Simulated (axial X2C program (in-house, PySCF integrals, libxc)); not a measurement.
**Relativistic diatomic calculation for NbBr⁻**

NbBr⁻, single determinant with Ω = 3/2 (not the lowest found). Level asked for: PBE0, two-component X2C with atomic mean-field Coulomb and Gaunt terms, Nb dyall-acv3z, Br dyall-acv3z (cores contracted) (axial X2C program (in-house, PySCF integrals, libxc)).

## Outcome

| quantity | value |
| --- | --- |
| outcome | not converged in a step after the SCF shown |
| hardware | 1 CPU thread, shared host |
| wall time | 8.2 s |

## Diagnosis

The SCF whose log is shown converged, but a later step did not. The run therefore gave no full result.

## Input
```
{"zs": [41, 35], "q": -1, "bas": ["dyall-acv3z", "dyall-acv3z"], "levels": ["PBE0", "HF", "r2SCAN0"], "cc": true, "r0": 2.61, "thr": -1.0, "nmax": 90, "npts": 10, "nst": 2, "ntry": 6}
```

The line is the task of a batch: nuclear charges, charge, bases, the levels to run, a first guess of the distance and further settings. This report covers PBE0 with spin-orbit coupling. The log is that of the reference distance 2.614 Å.

Launched within a batch (the task file carries these settings):
```bash
python <driver script> task.json out
```

## The program's output
```
two-component X2C + atomic mean field  PBE0
basis functions 281  fitting functions 1389  grid points 5803
iter        total energy     max residual
   1      -6422.813269187     1.01e+00
   2      -6422.871826607     2.10e-03
   3      -6422.871830373     7.16e-04
   4      -6422.871844140     2.35e-04
   5      -6422.871845110     6.36e-05
   6      -6422.871845408     2.22e-05
   7      -6422.871845424     1.80e-06
   8      -6422.871845424     1.49e-06
converged
one-electron -9483.63439421  Coulomb 2985.43003981  exact exchange -52.26014319  xc functional -160.17178502  nuclear repulsion 290.50087899  atomic mean-field constant -2.73644181
```

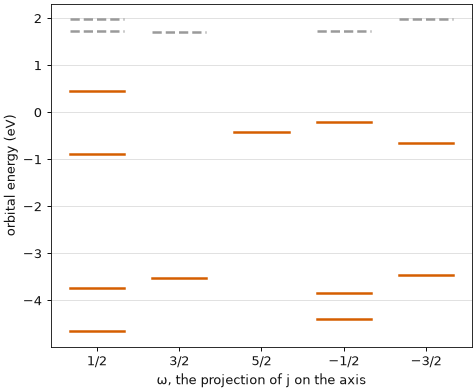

Fig. 1: Orbital energies near the frontier at 2.61 Å, filled (solid) and empty (dashed). The highest filled spinor (1/2; 37 % Nb d, 34 % Nb p) lies at 0.45 eV, the lowest empty one (3/2; 98 % Nb p) at 1.71 eV. A filled level above zero is held only by the finite basis .
